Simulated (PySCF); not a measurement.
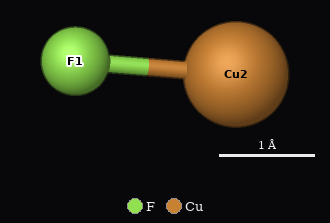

Fig. 1: The structure as given in the input (ball-and-stick view, seen at a tilt; atoms are numbered from 1 in the order of the input). Sticks mark near contacts.

## Geometry relaxation, with input and output: CuF

System: CuF (Copper monofluoride), SMILES [F][Cu].
Method: PBE0-D3(BJ)/def2-SVP geometry optimisation, gas phase (PySCF 2.14.0).

The input:
```
{"job": {"xc": "PBE0", "basis": "def2-SVP", "d3": "d3bj", "grid": 1, "shake": 0.01, "kind": "geom"}, "charge": 0, "multiplicity": 1}
F      0.879070    -0.028620     0.001540
Cu    -0.861580    -0.000200    -0.013660
```

The first line tells a small driver script what to run in PySCF; the rest is the geometry in Å.

Machine: 1 CPU thread, shared host.

Launch command:
```bash
OMP_NUM_THREADS=1 python <driver script> task.json out
```

Output:
```
step   0  E = -1739.68502907  max force = 0.003711
step   1  E = -1739.68506429  max force = 0.001782
step   2  E = -1739.68506995  max force = 0.000579
step   3  E = -1739.68507030  max force = 0.000017
optimisation converged
```

Trajectory as extended XYZ (Å, eV, eV/Å), 4 frames, from step=0 to step=3:
```
2
Properties=species:S:1:pos:R:3:forces:R:3 step=0 energy=-47339.24088
F     0.8791   -0.0286    0.0015    0.1908   0.0028  -0.0015
Cu   -0.8616   -0.0002   -0.0137   -0.1908  -0.0028   0.0015
2
Properties=species:S:1:pos:R:3:forces:R:3 step=1 energy=-47339.24184
F     0.8861   -0.0136   -0.0111   -0.0916  -0.0013   0.0022
Cu   -0.8682   -0.0186   -0.0027    0.0916   0.0013  -0.0022
2
Properties=species:S:1:pos:R:3:forces:R:3 step=2 energy=-47339.24199
F     0.8846   -0.0141   -0.0102   -0.0298  -0.0009   0.0014
Cu   -0.8667   -0.0182   -0.0035    0.0298   0.0009  -0.0014
2
Properties=species:S:1:pos:R:3:forces:R:3 step=3 energy=-47339.24200
F     0.8838   -0.0146   -0.0093    0.0009  -0.0005   0.0008
Cu   -0.8659   -0.0176   -0.0044   -0.0009   0.0005  -0.0008
```

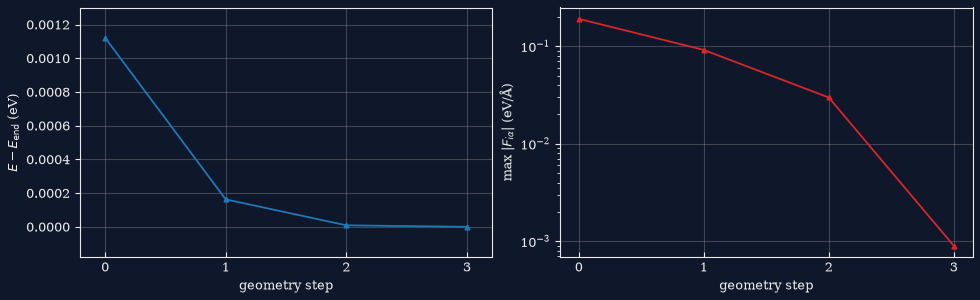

Fig. 2: Progress of the relaxation, step by step (steps are counted from 0). The largest moves after the best rigid fit, 0.004 Å, are those of F1 and Cu2. Largest moves by element: F 0.004 Å, Cu 0.004 Å. Distances before and after: F1–Cu2 1.741 → 1.750 Å. After 3 geometry steps the energy has fallen by 0.001 eV. Largest force component: 0.19 eV/Å at the start, 0.0009 eV/Å at the end. (Atoms are counted from 1 in the order of the input.)

Results in brief:

| quantity | value |
| --- | --- |
| outcome | converged |
| total energy | −1739.685070 hartree |
| dipole moment | 5.17 D |
| point group | Cinfv |
| wall time | 2.4 s |
| peak memory | 0.27 GiB |

Hardware used: one thread of AMD EPYC 7R43. The machine was shared with other jobs.
